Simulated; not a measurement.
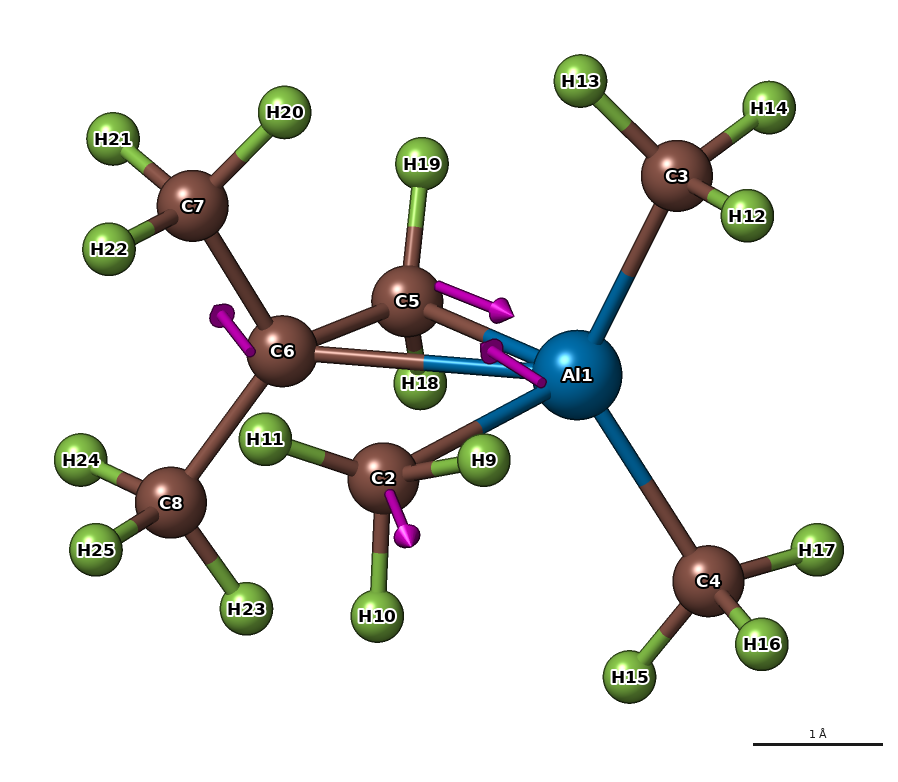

Arrows show the forces on the atoms, 2 Å of arrow for 1 eV/Å; forces under a tenth of the largest aren't drawn. Level of theory: PBE0-D4/def2-SVP.

Question: Which bond do the forces act along most?

Answer: Al1–C5, now 2.077 Å: the forces pull its atoms together, so a first step downhill shortens it.

Cost: the PBE0-D4/def2-SVP run behind this (25 atoms in its input) took 5.2 min on one NVIDIA H100 GPU, with 5 threads of AMD EPYC 7R13. The host and GPU were shared, so the time is rough. The program was a development build.
